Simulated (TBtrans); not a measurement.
# What passes: Ir chain with one bond drawn out by 0.3 Å

The transmission of an Ir chain with one bond drawn out by 0.3 Å, at zero bias (LDA in SIESTA and TBtrans, SZP basis). The grey steps count the channels that the perfect lead has open at each energy, the most that could pass. The atoms stand where they were built, without relaxation. Spin–orbit coupling is left out. Both spins are treated alike.

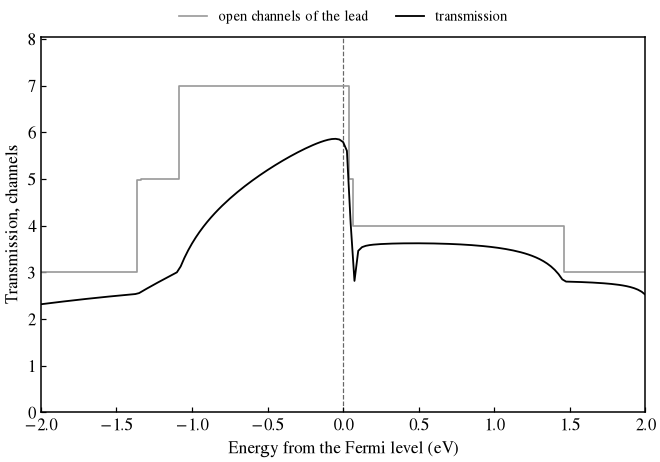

At the Fermi level the lead offers seven channels for each spin, of which 5.79 get through. That makes a conductance of 5.79 G₀ (G₀ = 2e²/h) at low temperature; averaged over the energies that count at 300 K it is 5.35 G₀. The leads are straight, evenly spaced chains, which a free chain of such atoms needn't be.

Values given without a source come from calculations.

Measured cost: 1.3 s on 4 MPI ranks of Arm Neoverse V2, shared host (TBtrans, transmission, LDA, Ir, 12 atoms, k-mesh 1×1×2, basis SZP, transverse mesh 1×1). The earlier runs whose files it reads are not counted.
